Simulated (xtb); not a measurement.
Run report: WSCl2O, frequency calculation

System: WSCl2O, SMILES [O]=[W](=[S])([Cl])[Cl].
Method: GFN2-xTB (xtb 6.7.1 later snapshot).

The geometry was optimised with GFN2-xTB.

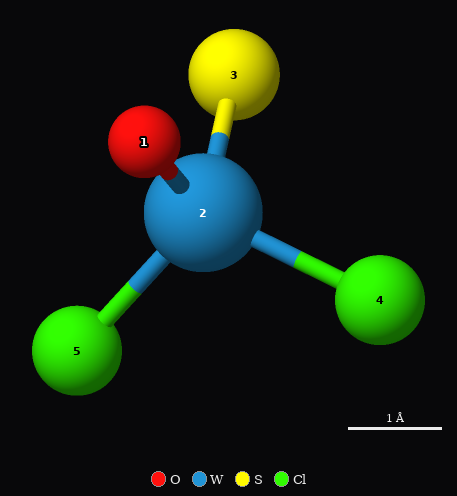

Fig. 1: The structure (ball-and-stick view, seen at a tilt; atoms are numbered from 1 in the order of the input). Sticks mark near contacts. Bond lengths as drawn: Cl–W 2.17 Å, O–W 1.68 Å and S–W 2.17 Å.

Input file (start.xyz)
```
5

O     -0.08211    -0.97283     1.51625
W     -0.02289    -0.05455     0.11381
S      1.52965    -0.85682    -1.17988
Cl    -1.89410    -0.13133    -0.97772
Cl     0.46946     2.01553     0.52755
```

Run on 1 thread of Arm Neoverse V2, 128 GiB of memory available, shared host.

Command:
```bash
xtb start.xyz --uhf 0 --hess > start.out 2> xtb.err
```

The program's output
```
* xtb version 6.7.1
   ID    Z sym.   atoms
    1    8 O      1
    2   74 W      2
    3   16 S      3
    4   17 Cl     4, 5

           -------------------------------------------------
          |                Calculation Setup                |
           -------------------------------------------------

          program call               : xtb start.xyz --uhf 0 --hess
          coordinate file            : start.xyz
          omp threads                :                     1

           -------------------------------------------------
          |                 G F N 2 - x T B                 |
           -------------------------------------------------

      * Hamiltonian:
        H0-scaling (s, p, d)           1.850000    2.230000    2.230000
        zeta-weighting                 0.500000
      * Dispersion:
        s8                             2.700000
        a1                             0.520000
        a2                             5.000000
        s9                             5.000000
      * Repulsion:
        kExp                           1.500000    1.000000
        rExp                           1.000000
      * Coulomb:
        alpha                          2.000000
        third order                    shell-resolved
        anisotropic                    true
        a3                             3.000000
        a5                             4.000000
        cn-shift                       1.200000
        cn-exp                         4.000000
        max-rad                        5.000000

          ...................................................
          :                      SETUP                      :
          :.................................................:
          :  # basis functions                  44          :
          :  # atomic orbitals                  40          :
          :  # shells                           14          :
          :  # electrons                        32          :
          :  max. iterations                   250          :
          :  Hamiltonian                  GFN2-xTB          :
          :  restarted?                      false          :
          :  GBSA solvation                  false          :
          :  PC potential                    false          :
          :  electronic temp.          300.0000000     K    :
          :  accuracy                    1.0000000          :
          :  -> integral cutoff          0.2500000E+02      :
          :  -> integral neglect         0.1000000E-07      :
          :  -> SCF convergence          0.1000000E-05 Eh   :
          :  -> wf. convergence          0.1000000E-03 e    :
          :  Broyden damping             0.4000000          :
          :  net charge                          0          :
          :  unpaired electrons                  0          :
          ...................................................

 iter      E             dE          RMSdq      gap      omega  full diag
   1    -10.8069524 -0.108070E+02  0.312E+01    0.95       0.0  T
   2     -9.8788547  0.928098E+00  0.479E+01   10.29       1.0  T
   3    -15.1908718 -0.531202E+01  0.235E+01    7.41       1.0  T
   4    -17.5972845 -0.240641E+01  0.171E+01    4.65       1.0  T
   5    -18.0267421 -0.429458E+00  0.141E+01    4.13       1.0  T
   6    -17.9427277  0.840144E-01  0.162E+01    3.81       1.0  T
   7    -18.1892839 -0.246556E+00  0.165E+01    2.77       1.0  T
   8    -18.7241019 -0.534818E+00  0.962E+00    2.22       1.0  T
   9    -18.7231161  0.985869E-03  0.965E+00    2.23       1.0  T
  10    -18.7348836 -0.117675E-01  0.966E+00    2.28       1.0  T
  11    -19.0589542 -0.324071E+00  0.160E+00    1.82       1.0  T
  12    -19.0544572  0.449706E-02  0.211E+00    1.71       1.0  T
  13    -19.0554963 -0.103912E-02  0.288E+00    1.93       1.0  T
  14    -19.0611944 -0.569808E-02  0.116E+00    2.16       1.0  T
  15    -19.0607595  0.434884E-03  0.125E+00    2.12       1.0  T
  16    -19.0616474 -0.887874E-03  0.115E+00    2.08       1.0  T
  17    -19.0647258 -0.307842E-02  0.448E-01    2.05       1.0  T
  18    -19.0651520 -0.426194E-03  0.230E-01    2.03       1.0  T
  19    -19.0653054 -0.153420E-03  0.597E-02    2.02       1.0  T
  20    -19.0652551  0.502831E-04  0.159E-01    2.00       1.0  T
  21    -19.0653104 -0.552379E-04  0.331E-02    2.01       1.3  T
  22    -19.0653078  0.251477E-05  0.367E-02    2.00       1.2  T
  23    -19.0653110 -0.311694E-05  0.170E-02    2.00       2.6  T
  24    -19.0653120 -0.106733E-05  0.268E-03    2.01      16.7  T
  25    -19.0653120 -0.150134E-07  0.203E-03    2.01      22.0  T
  26    -19.0653120 -0.456082E-08  0.115E-03    2.01      39.0  T
  27    -19.0653120 -0.243249E-08  0.678E-04    2.01      65.9  T
  28    -19.0653121 -0.106542E-08  0.212E-04    2.01     211.2  T

   *** convergence criteria satisfied after 28 iterations ***

         #    Occupation            Energy/Eh            Energy/eV
      -------------------------------------------------------------
         1        2.0000           -1.1658806             -31.7252
       ...           ...                  ...                  ...
        10        2.0000           -0.5003809             -13.6161
        11        2.0000           -0.4920483             -13.3893
        12        2.0000           -0.4781966             -13.0124
        13        2.0000           -0.4744959             -12.9117
        14        2.0000           -0.4348532             -11.8330
        15        2.0000           -0.4240443             -11.5388
        16        2.0000           -0.4081328             -11.1059 (HOMO)
        17                         -0.3343889              -9.0992 (LUMO)
        18                         -0.3242329              -8.8228
        19                         -0.2632844              -7.1643
        20                         -0.2536914              -6.9033
        21                         -0.2475849              -6.7371
       ...                                ...                  ...
        40                          1.0280831              27.9756
      -------------------------------------------------------------
                  HL-Gap            0.0737439 Eh            2.0067 eV
             Fermi-level           -0.3712609 Eh          -10.1025 eV

 SCC (total)                   0 d,  0 h,  0 min,  0.010 sec
 SCC setup                      ...        0 min,  0.000 sec (  0.626%)
 Dispersion                     ...        0 min,  0.000 sec (  0.215%)
 classical contributions        ...        0 min,  0.000 sec (  0.054%)
 integral evaluation            ...        0 min,  0.001 sec ( 10.144%)
 iterations                     ...        0 min,  0.008 sec ( 73.645%)
 molecular gradient             ...        0 min,  0.002 sec ( 14.723%)
 printout                       ...        0 min,  0.000 sec (  0.485%)

         :::::::::::::::::::::::::::::::::::::::::::::::::::::
         ::                     SUMMARY                     ::
         :::::::::::::::::::::::::::::::::::::::::::::::::::::
         :: total energy             -19.009731075362 Eh    ::
         :: gradient norm              0.000059871187 Eh/a0 ::
         :: HOMO-LUMO gap              2.006673595731 eV    ::
         ::.................................................::
         :: SCC energy               -19.065309192319 Eh    ::
         :: -> isotropic ES            0.009690399379 Eh    ::
         :: -> anisotropic ES          0.000081960838 Eh    ::
         :: -> anisotropic XC          0.000358262871 Eh    ::
         :: -> dispersion             -0.006457062043 Eh    ::
         :: repulsion energy           0.055578116957 Eh    ::
         :: add. restraining           0.000000000000 Eh    ::
         :: total charge               0.000000000000 e     ::
         :::::::::::::::::::::::::::::::::::::::::::::::::::::

           -------------------------------------------------
          |                Numerical Hessian                |
           -------------------------------------------------
step length          :   0.00500
SCC accuracy         :   0.30000
Hessian scale factor :   1.00000
frozen atoms in %    :   0.00000    0
RMS gradient         :   0.00006
estimated CPU  time      0.00 min

writing file <hessian>, containing the non-mass-weighted Hessian matrix in atomic units (Eₕ/Bohr²).

 projected vibrational frequencies (cm⁻¹)
eigval :       -0.00    -0.00    -0.00    -0.00     0.00     0.00
eigval :      113.99   123.04   127.00   169.39   200.45   349.76
eigval :      353.68   513.94   862.86
           -------------------------------------------------
          |                Property Printout                |
           -------------------------------------------------

    * Orbital Energies and Occupations

         #    Occupation            Energy/Eh            Energy/eV
      -------------------------------------------------------------
         1        2.0000           -1.1658801             -31.7252
       ...           ...                  ...                  ...
         4        2.0000           -0.7252914             -19.7362
         5        2.0000           -0.5449740             -14.8295
         6        2.0000           -0.5214037             -14.1881
         7        2.0000           -0.5173815             -14.0787
         8        2.0000           -0.5169603             -14.0672
         9        2.0000           -0.5017008             -13.6520
        10        2.0000           -0.5003806             -13.6160
        11        2.0000           -0.4920479             -13.3893
        12        2.0000           -0.4781963             -13.0124
        13        2.0000           -0.4744955             -12.9117
        14        2.0000           -0.4348536             -11.8330
        15        2.0000           -0.4240448             -11.5388
        16        2.0000           -0.4081334             -11.1059 (HOMO)
        17                         -0.3343886              -9.0992 (LUMO)
        18                         -0.3242329              -8.8228
        19                         -0.2632840              -7.1643
        20                         -0.2536912              -6.9033
        21                         -0.2475848              -6.7371
        22                         -0.0359362              -0.9779
        23                         -0.0357973              -0.9741
        24                         -0.0352696              -0.9597
        25                         -0.0350348              -0.9533
        26                         -0.0348600              -0.9486
        27                         -0.0330516              -0.8994
       ...                                ...                  ...
        40                          1.0280834              27.9756
      -------------------------------------------------------------
                  HL-Gap            0.0737448 Eh            2.0067 eV
             Fermi-level           -0.3712610 Eh          -10.1025 eV

     #   Z          covCN         q      C6AA      α(0)
     1   8          0.830    -0.410    21.898     6.273
     2  74          3.509     0.748   431.115    45.794
     3  16          0.948    -0.252   149.855    20.705
     4  17          0.866    -0.043   100.459    15.333
     5  17          0.866    -0.043   100.460    15.333

 Mol. C6AA /au·bohr⁶  :       3276.861060
 Mol. C8AA /au·bohr⁸  :     245777.329018
 Mol. α(0) /au        :        103.439763

Wiberg/Mayer (AO) data.
largest (>0.10) Wiberg bond orders for each atom

 ---------------------------------------------------------------------------
     #   Z sym  total        # sym  WBO       # sym  WBO       # sym  WBO
 ---------------------------------------------------------------------------
     1   8      2.488 --     2      2.187     3      0.125
     2  74      7.184 --     3      2.251     1      2.187     4      1.373
                             5      1.373
     3  16      2.597 --     2      2.251     1      0.125     4      0.110
Molecule has the following symmetry elements: (sigma)
It seems to be the Cs point group
                             5      0.110
     4  17      1.650 --     2      1.373     3      0.110
     5  17      1.650 --     2      1.373     3      0.110
 ---------------------------------------------------------------------------

Topologies differ in total number of bonds
Writing topology from bond orders to xtbtopo.mol

molecular dipole:
                 x           y           z       tot (Debye)
 q only:       -0.581       0.932      -0.416
   full:       -1.254       1.514      -0.191       5.020
molecular quadrupole (traceless):
                xx          xy          yy          xz          yz          zz
 q only:        1.022       1.323       1.071       2.215       1.578      -2.093
  q+dip:        0.702       2.924       1.361       3.548       1.479      -2.063
   full:        0.747       3.125       1.427       3.755       1.581      -2.174

           -------------------------------------------------
          |               Frequency Printout                |
           -------------------------------------------------
 projected vibrational frequencies (cm⁻¹)
eigval :       -0.00    -0.00    -0.00    -0.00     0.00     0.00
eigval :      113.99   123.04   127.00   169.39   200.45   349.76
eigval :      353.68   513.94   862.86
 reduced masses (amu)
    1:     34.73    2:     36.20    3:     44.56    4:     38.31    5:     46.66    6:     46.21
    7:     39.60    8:     36.75    9:     40.60   10:     18.85   11:     18.95   12:     38.06
   13:     41.71   14:     36.45   15:     17.24
 IR intensities (km·mol⁻¹)
    1:      1.19    2:      1.61    3:      0.96    4:      1.58    5:      0.59    6:      0.42
    7:      0.31    8:     11.35    9:      1.26   10:     27.38   11:      9.43   12:     22.07
   13:     83.36   14:     27.76   15:     54.74
 Raman intensities (Ä⁴*amu⁻¹)
    1:      0.00    2:      0.00    3:      0.00    4:      0.00    5:      0.00    6:      0.00
    7:      0.00    8:      0.00    9:      0.00   10:      0.00   11:      0.00   12:      0.00
   13:      0.00   14:      0.00   15:      0.00
 output can be read by thermo (or use thermo option).
 writing <g98.out> molden fake output.
 recommended (thermochemical) frequency scaling factor: 1.0
           -------------------------------------------------
          |             Thermodynamic Functions             |
           -------------------------------------------------

cs  symmetry found (for desy threshold:  0.10E+00) used in thermo

          ...................................................
          :                      SETUP                      :
          :.................................................:
          :  # frequencies                           9      :
          :  # imaginary freq.                       0      :
          :  linear?                             false      :
          :  only rotor calc.                    false      :
          :  symmetry                               cs      :
          :  rotational number                       1      :
          :  scaling factor                  1.0000000      :
          :  rotor cutoff                   50.0000000 cm⁻¹ :
          :  imag. cutoff                  -20.0000000 cm⁻¹ :
          :.................................................:

    mode    ω/cm⁻¹     T·S(HO)/kcal·mol⁻¹    T·S(FR)/kcal·mol⁻¹   T·S(vib)
   ------------------------------------------------------------------------
       1    113.99    -0.95403 ( 96.43%)    -0.81230 (  3.57%)    -0.94897
       2    123.04    -0.90996 ( 97.35%)    -0.78967 (  2.65%)    -0.90676
       3    127.00    -0.89175 ( 97.65%)    -0.78029 (  2.35%)    -0.88914
       4    169.39    -0.72815 ( 99.25%)    -0.69499 (  0.75%)    -0.72790
       5    200.45    -0.63476 ( 99.61%)    -0.64514 (  0.39%)    -0.63480
   ------------------------------------------------------------------------

   temp. (K)  partition function   enthalpy   heat capacity  entropy
                                   cal/mol     cal/K/mol   cal/K/mol   J/K/mol
 298.15  VIB   55.3                 2666.316     14.338     16.880
         ROT  0.485E+06              888.727      2.981     28.998
         INT  0.268E+08             3555.044     17.318     45.879
         TR   0.161E+27             1481.212      4.968     43.021
         TOT                        5036.2561    22.2865    88.8991   371.9538

       T/K    H(0)-H(T)+PV         H(T)/Eh          T*S/Eh         G(T)/Eh
   ------------------------------------------------------------------------
    298.15    0.802578E-02    0.144368E-01    0.422388E-01   -0.278020E-01
   ------------------------------------------------------------------------

         :::::::::::::::::::::::::::::::::::::::::::::::::::::
         ::                  THERMODYNAMIC                  ::
         :::::::::::::::::::::::::::::::::::::::::::::::::::::
         :: total free energy         -19.037533101064 Eh   ::
         ::.................................................::
         :: total energy              -19.009731075459 Eh   ::
         :: zero point energy           0.006411015108 Eh   ::
         :: G(RRHO) w/o ZPVE           -0.034213040714 Eh   ::
         :: G(RRHO) contrib.           -0.027802025606 Eh   ::
         :::::::::::::::::::::::::::::::::::::::::::::::::::::

           -------------------------------------------------
          | TOTAL ENERGY              -19.009731075459 Eh   |
          | TOTAL ENTHALPY            -18.995294275380 Eh   |
          | TOTAL FREE ENERGY         -19.037533101064 Eh   |
          | GRADIENT NORM               0.000060054472 Eh/α |
          | HOMO-LUMO GAP               2.006697125422 eV   |
           -------------------------------------------------

------------------------------------------------------------------------
------------------------------------------------------------------------
 total:
 *  cpu-time:     0 d,  0 h,  0 min,  0.191 sec
 * ratio c/w:     1.000 speedup
 SCF:
 *  cpu-time:     0 d,  0 h,  0 min,  0.010 sec
 * ratio c/w:     0.999 speedup
 analytical hessian:
 *  cpu-time:     0 d,  0 h,  0 min,  0.174 sec
 * ratio c/w:     1.000 speedup
```

File vibspectrum
```
$vibrational spectrum
#  mode     symmetry     wave number   IR intensity    selection rules
#                         cm**(-1)      (km*mol⁻¹)        IR
     1                      -0.00         0.00000          -
     2                      -0.00         0.00000          -
     3                      -0.00         0.00000          -
     4                      -0.00         0.00000          -
     5                       0.00         0.00000          -
     6                       0.00         0.00000          -
     7        a            113.99         0.30733         YES
     8        a            123.04        11.35349         YES
     9        a            127.00         1.26462         YES
    10        a            169.39        27.38147         YES
    11        a            200.45         9.43197         YES
    12        a            349.76        22.07008         YES
    13        a            353.68        83.35527         YES
    14        a            513.94        27.75677         YES
    15        a            862.86        54.74359         YES
$end
```

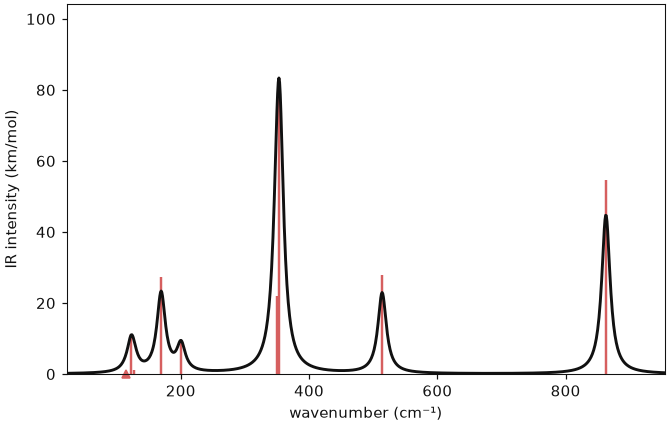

Fig. 2: Harmonic infrared spectrum, unscaled: sticks (degenerate modes added up, dark ones marked on the axis) with a Lorentzian envelope of 16 cm⁻¹ full width, scaled to the tallest stick. 9 modes from 114 to 863 cm⁻¹, none imaginary. The strongest line is at 354 cm⁻¹ (83 km/mol). All modes, in cm⁻¹ (km/mol): 114 (0.3), 123 (11.4), 127 (1.3), 169 (27), 200 (9.4), 350 (22), 354 (83), 514 (28), 863 (55).

Summary

- outcome: converged
- electrons treated: 32
- total energy: −19.009731 hartree
- dispersion energy: −0.006457 hartree
- basis functions: 44
- HOMO: −11.11 eV
- LUMO: −9.10 eV
- zero-point energy: 0.006411 hartree
- dipole moment: 5.02 D
- wavenumbers, lowest and highest: 114 and 863 cm⁻¹
- peak memory: 0.071 GiB
